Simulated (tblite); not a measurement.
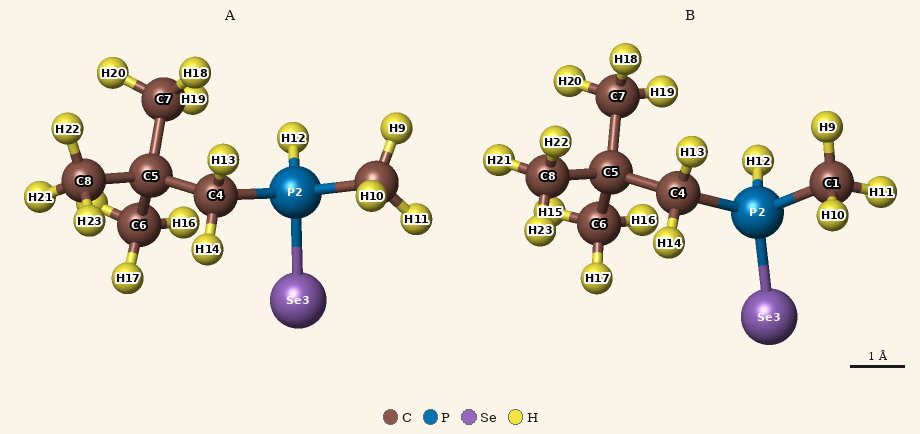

Two geometries of C₆H₁₅PSe, drawn at one scale. One is the start of a relaxation, the other its converged end. Style: ball-and-stick. Shown at a tilt.

Level of theory: GFN2-xTB geometry optimisation, gas phase in tblite. 

Which geometry has the lower energy?

Structure B is the relaxed one. After 97 geometry steps the energy has fallen by 96.1 kJ/mol. The largest move after the best rigid fit is that of H22, 0.79 Å. By element the largest moves are H 0.79 Å, P 0.39 Å, Se 0.38 Å, C 0.16 Å. Some distances before and after: C8–H21 1.133 → 1.087 Å, P2–Se3 2.130 → 2.085 Å, P2–C4 1.811 → 1.841 Å, C1–H11 1.116 → 1.090 Å. Among the angles between lasting bonds that change: Se3–P2–C4 99.2° → 116.7°, C1–P2–C4 114.0° → 104.0°, C1–P2–Se3 103.3° → 112.9°. Groups turn about C5–C8 by about 35°, C5–C7 by about 30°. Cost: 1 s on 1 thread of Intel(R) Xeon(R) 6975P-C, with other jobs on the host.
